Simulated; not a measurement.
# Run report: AgPt, single-point calculation

System: AgPt (2 atoms in the cell).
Method: DFT, PBEsol, plane waves, PAW, no spin polarisation.

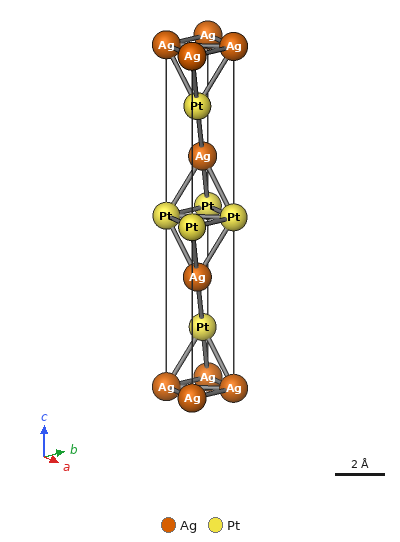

The structure as given in the input (ball-and-stick view of the cell 3 times as large as that of the calculation, set on its symmetry axes, seen slightly off an axis). An atom can appear more than once, as a periodic image. Near neighbours in the periodic cell (some may lie outside the picture): Ag has 6 Ag at 2.79 Å and 6 Pt at 2.88 Å; Pt has 6 Ag at 2.88 Å and 6 Pt at 2.79 Å.

## Input file
```yaml
crystal:
  lattice:
    - [1.394634749, 0.8051927478, 4.7672006289]
    - [-1.394634749, 0.8051927478, 4.7672006289]
    - [0.0, -1.6103854956, 4.7672006289]
  atoms:
    - { symbol: Ag, position: [0.0, 0.0, 0.0] }
    - { symbol: Pt, position: [0.5, 0.5, 0.5] }
kpoints:
  mp_grid: { grid: [15, 15, 15] }
  band_path:
    path:
      - [0.0, 0.0, 0.0]
      - [0.5, 0.5, 0.5]
      - [0.8143145999, 0.1856854001, 0.5]
      - [0.5, -0.1856854001, 0.1856854001]
      - [0.5, 0.0, 0.0]
      - [0.0, 0.0, 0.0]
      - [0.3428427, -0.3428427, 0.0]
      - [0.6571573, 0.0, 0.3428427]
      - [0.5, 0.0, 0.5]
    npoints: 6
scf:
  occupations: { method: fermi_dirac, width: 0.05 }
hamiltonian:
  xc: pbesol
  pseudopotentials: { kind: paw }
output:
  forces: true
  stress: true
  eigenvalues: true
  populations: true
  write_density: true
  write_potential: true
  elf: true
  volumetric_format: npy
basis:
  ecutwfc: "450 eV"
accuracy: low
```

Launch command:
```bash
dft run input.yaml --threads 1 --pin off --max-ram 2048MiB --backend cpu --events-out ev --progress --plain --runs-dir out
```

## The program's output
```
basis.fft_grid_basis auto: the FFT boxes are laid along the combinations [[1, -1, 0], [0, 1, 0], [0, -1, 1]] of the cell's own vectors, 2.789, 5.032 and 2.789 Å long. The dense box has 20×36×20 points. Along the cell's own vectors, as sized, it would have 36×36×36, 3.24 times as many. Of the 12 symmetry operations that the crystal satisfies within crystal.symmetry.tolerance (time reversal apart; of a slab, those that keep its plane) the dense box along the cell's own vectors carries 12, and the one as laid loses 8 of those. basis.fft_grid_basis: typed keeps the cell's own vectors: state it where this run's energies or levels are differenced outside the engine with another run's, or held beside a run that keeps those vectors. Those combinations have planes normal to reciprocal vector 3, as the cell's own vectors have. Each planar average written beside output.write_density, output.write_potential has a row for each plane of the box: 20. The volumetric files lie along those combinations, not along the cell's own vectors: a cube or XSF file states them, and fields.json those of NumPy files.
Engine: dft, x86_64-unknown-linux-gnu
Pseudopotentials: kind: paw
Pseudopotential: Ag, paw, valence charge 19, recommended cutoff 420 eV (normal), Ag.paw
Pseudopotential: Pt, paw, valence charge 18, recommended cutoff 420 eV (normal), Pt.paw
Functional definition: PBEsol
  exchange = pbesol_x
  correlation = pbesol_c
Crystal: 2 atoms, lattice volume = 32.120 Å³
Basis set: ecut = 450 eV, 689 PW (Γ), FFT grids on a1−a2, a2, −a2+a3, exchange–correlation on 40×72×40 points (8 copies of the dense FFT grid, shifted against one another)
Bands: 23, of which v1, the nominal top of the filled ones, is band 19 counted from 1 (18 counted from 0)
Symmetry: 12 space group operations
Space group: R-3m (ITA 166), of the structure as read, at distance tolerance 3.2e-5 Å
k-points: 344 of 3375
Non-local potential: Ag, projectors of the file, l = 0: 3, l = 1: 2, l = 2: 2, l = 3: 1
Non-local potential: Pt, projectors of the file, l = 0: 3, l = 1: 2, l = 2: 2, l = 3: 1
PAW form: soft (Blöchl's): semilocal exchange-correlation on the pseudo side does not see the compensation charge
PAW frozen core: Ag, regenerated for the run's functional, and the local potential with it (the file was generated under x = pbe(κ = 0.804, μ = 0.2195149727645171), c = pbe(β = 0.06672455060314922))
PAW frozen core: Pt, regenerated for the run's functional, and the local potential with it (the file was generated under x = pbe(κ = 0.804, μ = 0.2195149727645171), c = pbe(β = 0.06672455060314922))
PAW one-centre angular grid: Ag, 590 points (default); XC on 64 Gauss nodes
PAW one-centre angular grid: Pt, 590 points (default); XC on 64 Gauss nodes
Initial density: superposition of atomic densities (neutral atoms: chi_scale 0, normalization atom), corrected by the library's trained network
Initial wavefunctions: pseudopotential atomic-orbital guess
Functional: x = pbesol(κ = 0.804, μ = 0.12345679012345678), c = pbesol(β = 0.046)
SCF iter   1: F=—  HF=-19906.164146 eV  |F-HF|=—  |Δ(HF+E_count)|=         —  Δρ=1.08e-2  dr2=4.41e-2  ethr=1.77e-3  ⟨swp⟩=5.2  Hψ=30474  notcnv=0
preconditioner: auto → Kerker (q_TF=auto, 2.793 Å⁻¹)  [metal: Δε(μ)=0.017 eV  Ē_g=11.009 eV  σ=0.050 eV  W_gap=0.08  n_scr=16 (ndim 8)  ℏωp=30.0 eV  f_vac=0.000  D(μ)=0.73/eV (n_scr^D=2)]
SCF iter   2: F=—  HF=-19906.155754 eV  |F-HF|=—  |Δ(HF+E_count)|=   8.39e-3  Δρ=4.00e-3  dr2=7.63e-3  ethr=1.19e-4  ⟨swp⟩=2.1  Hψ=12189  notcnv=0  defer=62
SCF iter   3: F=—  HF=-19906.154208 eV  |F-HF|=—  |Δ(HF+E_count)|=   1.55e-3  Δρ=1.30e-3  dr2=9.71e-4  ethr=2.06e-5  ⟨swp⟩=2.0  Hψ=11405  notcnv=0  defer=62
SCF iter   4: F=—  HF=-19906.153933 eV  |F-HF|=—  |Δ(HF+E_count)|=   2.74e-4  Δρ=3.30e-4  dr2=1.30e-4  ethr=2.62e-6  ⟨swp⟩=2.6  Hψ=12643  notcnv=0  defer=62
SCF iter   5: F=—  HF=-19906.153906 eV  |F-HF|=—  |Δ(HF+E_count)|=   2.77e-5  Δρ=2.58e-4  dr2=1.54e-5  ethr=3.52e-7  ⟨swp⟩=1.5  Hψ=8362  notcnv=0  defer=62
SCF iter   6: F=—  HF=-19906.153904 eV  |F-HF|=—  |Δ(HF+E_count)|=   1.52e-6  Δρ=5.21e-5  dr2=8.69e-7  ethr=4.16e-8  ⟨swp⟩=2.0  Hψ=13193  notcnv=0  defer=62
SCF iter   7: F=-19906.153904 eV  HF=-19906.153904 eV  |F-HF|=1.12e-8  |Δ(HF+E_count)|=   1.73e-7  Δρ=1.45e-5  dr2=3.74e-8  ethr=2.70e-10  ⟨swp⟩=9.2  Hψ=52050  notcnv=0
SCF 1 converged in 7 iterations: F = -19906.153904 eV  dr2 = 3.74e-8
  greatest PAW one-centre occupation: 1.001 electrons in one spin orbital (limit 2), on the Ag atom at site 0 (counted from 0), in its partial waves of l = 0
NSCF: frozen V_eff on 49 k-points
SCF converged after 7 iterations
Free energy (F): -19906.153904 eV
Harris-Foulkes:  -19906.153904 eV  (|F-HF|=1.12e-8)
Internal energy: -19906.146066 eV  (E = F + TS)
E sigma→0 (E₀):  -19906.149985 eV
Entropy (-TS):   -0.007838 eV (-3.919 meV/atom)
Fermi energy:    19.688525 eV
--- Per-component energies (eV) ---
  E_band       = -370.918064
  E_kinetic    = 1164.489584
  E_local      = -3659.159682  (includes V_loc(G=0)·N_el)
  E_nonlocal   = 285.815308
  E_hartree    = 1538.233418
  E_xc         = -443.701018
  E_vxc        = -536.357584  (∫ρ·V_xc dr)
  E_paw        = -13150.893086  (= ΣΔE_a)
  E_vpaw       = -702.177469  (= ΣTr[D̂ρ^β])
  E_aug_tail   = 0.000473  (compensation charges beyond the density's cutoff)
  E_ewald      = -5641.540783
  E_core_change = 0.609720  (= ΣΔE_core)
  E_smearing   = -0.007838  (= −TS)
  E_closure    = 0.000000  (closes the sum)
  Σ components = -19906.153904   (vs F -19906.153904, Δ=0.00e0)
--- Forces (eV/Å), atoms counted from 1 ---
  atom   1  Ag    -0.00000000     0.00000000     0.00000000
  atom   2  Pt     0.00000000     0.00000000    -0.00000000
  max |Σ_I F_I| component: 2.10e-30 eV/Å
--- Stress (GPa, compression-positive) ---
       -5.111610       0.000000      -0.000000
        0.000000      -5.111610      -0.000000
        0.000000      -0.000000      -5.138428
  P = ⅓ Tr σ = -5.1205 GPa (-51.205 kbar)
--- Band table (eV; the first three rows and the last of 344) ---
  k-point 0: bands = ["-78.3761", "-71.9012", "-35.3826", "-35.3251", "-35.3251", "-32.4757", "-32.4757", "-32.3645", "10.8836", "13.2054", "15.1878", "15.1878", "15.5136", "15.9808", "15.9808", "17.1565", "17.1565", "19.1621", "19.1708", "19.1708", "24.0927", "34.7836", "35.3163"]
  k-point 1: bands = ["-78.3752", "-71.9003", "-35.3814", "-35.3333", "-35.3271", "-32.4906", "-32.4794", "-32.3629", "11.0384", "13.3183", "15.1369", "15.2626", "15.5702", "15.8806", "16.0158", "17.0443", "17.2237", "18.2689", "19.1307", "20.2203", "24.1206", "34.9741", "35.4528"]
  k-point 2: bands = ["-78.3727", "-71.8980", "-35.3780", "-35.3566", "-35.3329", "-32.5325", "-32.4897", "-32.3583", "11.4858", "13.6265", "15.0111", "15.4784", "15.5778", "15.7570", "16.0886", "16.7602", "17.4518", "17.5765", "19.0176", "21.3214", "24.2679", "34.8945", "35.8602"]
  k-point 343: bands = ["-78.3752", "-71.9003", "-35.3774", "-35.3333", "-35.3271", "-32.4906", "-32.4795", "-32.3684", "12.1559", "13.2240", "15.1464", "15.1912", "15.3437", "15.8430", "16.4637", "16.6189", "16.7984", "16.8058", "18.8474", "18.8963", "30.7811", "31.9264", "35.8258"]
--- Löwdin populations: 2 sites ---
  site symbol       q [e]
     0     Ag     18.6850
     1     Pt     18.0498
  spilling = 0.007169 (of n_electrons = 37.000000)
```

## File populations.tsv
```
# site	symbol	l	j	q
# orbitals = lowdin
# n_electrons = 37.000000
# spilling = 0.007169
0	Ag	0_4S	-	1.990972
0	Ag	0_5S	-	0.866756
0	Ag	1_4P	-	5.997753
0	Ag	2_4D	-	9.829501
1	Pt	0_5S	-	1.986511
1	Pt	0_6S	-	1.028914
1	Pt	1_5P	-	5.997473
1	Pt	2_5D	-	9.036879
```

## File rho_z.tsv
```
# z_ang	rho[e/angstrom^3]
# format = dft-planar-average/11
# lattice	1.394634749	0.805192748	4.767200629
# lattice	-1.394634749	0.805192748	4.767200629
# lattice	0.000000000	-1.610385496	4.767200629
# sites	2
# site	47	0.000000000	0.000000000	0.000000000
# site	78	0.000000000	0.000000000	7.150800943
0.000000	1.542141e0
0.251593	1.482268e0
0.503185	1.324583e0
0.754778	1.129020e0
1.006371	9.687189e-1
1.257963	8.960179e-1
1.509556	9.230201e-1
1.761149	1.021743e0
2.012741	1.140725e0
2.264334	1.230610e0
2.515926	1.263081e0
2.767519	1.230610e0
3.019112	1.140725e0
3.270704	1.021743e0
3.522297	9.230201e-1
3.773890	8.960179e-1
4.025482	9.687189e-1
4.277075	1.129020e0
4.528668	1.324583e0
4.780260	1.482268e0
```

## File v_z.tsv
```
# z_ang	v_es[eV]	v_tot[eV]
# format = dft-planar-average/11
# xc	pbesol
# density_cutoff_ev	1800
# datasets	Ag=:simpson_from_first_knot:soft:shift=-955930	Pt=:simpson_from_first_knot:soft:shift=-937721
# lattice	1.394634749	0.805192748	4.767200629
# lattice	-1.394634749	0.805192748	4.767200629
# lattice	0.000000000	-1.610385496	4.767200629
# sites	2
# site	47	0.000000000	0.000000000	0.000000000
# site	78	0.000000000	0.000000000	7.150800943
0.000000	1.342324e1	3.729028e-1
0.251593	1.340939e1	3.731117e-1
0.503185	1.328420e1	2.734316e-1
0.754778	1.286984e1	-1.315655e-1
1.006371	1.213505e1	-8.872208e-1
1.257963	1.123602e1	-1.838524e0
1.509556	1.036717e1	-2.776135e0
1.761149	9.649971e0	-3.557841e0
2.012741	9.102198e0	-4.157014e0
2.264334	8.701400e0	-4.590383e0
2.515926	8.533762e0	-4.768431e0
2.767519	8.701400e0	-4.590383e0
3.019112	9.102198e0	-4.157014e0
3.270704	9.649971e0	-3.557841e0
3.522297	1.036717e1	-2.776135e0
3.773890	1.123602e1	-1.838524e0
4.025482	1.213505e1	-8.872208e-1
4.277075	1.286984e1	-1.315655e-1
4.528668	1.328420e1	2.734316e-1
4.780260	1.340939e1	3.731117e-1
```

## Results in brief

```csv
quantity,value
outcome,converged
space group (tolerance 0.01 Å),R-3m (166)
electrons treated,37
free energy,−19906.1539 eV
Fermi energy,19.689 eV
pressure,−5.12 GPa
largest force (length of the vector),under 0.001 eV/Å
hardware,"1 thread of Intel Xeon @ 2.50GHz (Skylake/Cascade Lake), 12 GiB of memory available, shared host"
wall time,30 s
peak memory,0.51 GiB
```

## Notes

Settings chosen away from the usual ones: basis.ecutwfc = "450 eV", accuracy = "low". These settings are looser than, or depart from, a standard set-up, so the numbers are not reference values for this system. The input asks for low accuracy. Spin–orbit coupling is left out, which matters for Pt.
